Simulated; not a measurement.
# 1T-CaBr₂ 5 layers: electron bands

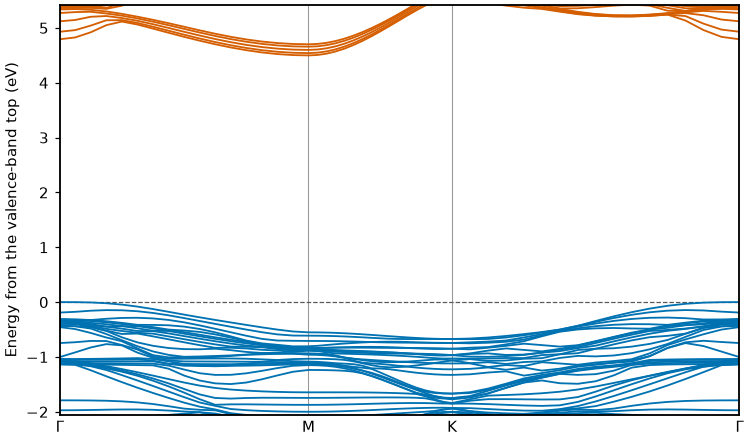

1T-CaBr₂ 5 layers; a = 4.213 Å in the plane. The bands below were taken from a PBE calculation by the program (a plane-wave cutoff of 420 eV and 12 × 12 × 1 k-points). Zero is the top of the valence band.

Along this path the valence-band top lies at Γ and the conduction-band bottom at M. The gap between them is 4.50 eV and indirect; the smallest vertical gap is 4.79 eV, at Γ. PBE as a rule gives too small a gap, so the measured one is probably larger. The run leaves out spin–orbit coupling, which splits some of these bands by up to a few tenths of an eV.

Measured cost: 96 s on 4 threads of Arm Neoverse V1, shared host (SCF, bands and DOS, PBE-D3(BJ), CaBr2, 15 atoms, k-mesh 12×12×1, cutoff 420 eV).
